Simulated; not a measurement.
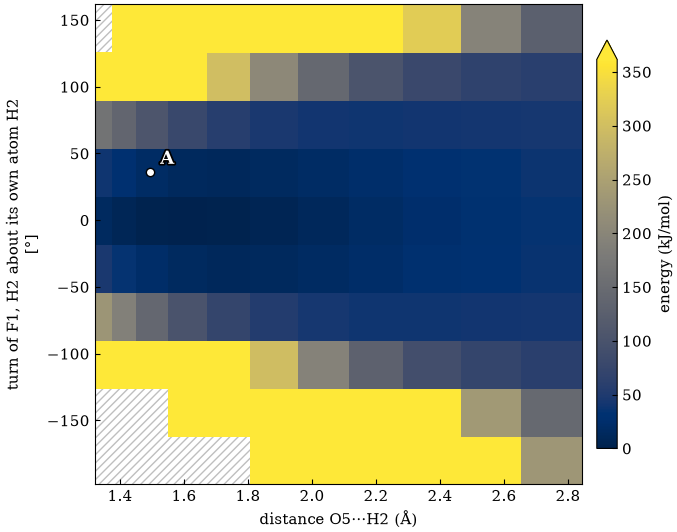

The pair FH···C₂H₆O. The turn is about an axis along (−0.98, −0.17, −0.14) in the frame of the relaxed pair, normal to the line between the partners. The first coordinate is: distance O5···H2; the second: turn of F1, H2 about its own atom H2. The scan uses an 11 × 10 grid. At 9 points there is no value (left out of the scan, as a rule where atoms come close). Points are written as (first, second). Energies are in kJ/mol, from the lowest grid point. Energies and slopes of some neighbouring points disagree (a jump in structure or state, or too coarse a mesh). These are results of an electronic-structure code, RKS PBE-D4/def2-SVPD, not measurements.

Drawn: one coloured cell a grid point, one colour for all values above the top of the scale, hatched blanks where no value was computed, the point A.

Is A at rest? If not, where is it pushed?

A, at (1.495 Å, 36°), is not a stationary point. The computed force is 81 kJ/mol for each Å towards larger values of distance O5···H2 and 1.1 kJ/mol for each degree towards smaller values of the second coordinate.

Time and hardware: the run behind this (11 atoms in its input) took 13 min of wall time on one thread of Arm Neoverse V1. Command: `dft run input.yaml --threads 1 --pin off --max-ram 2560MiB --backend cpu --events-out ev --progress --plain --runs-dir out`. The host was shared with other jobs. The program was a development build.
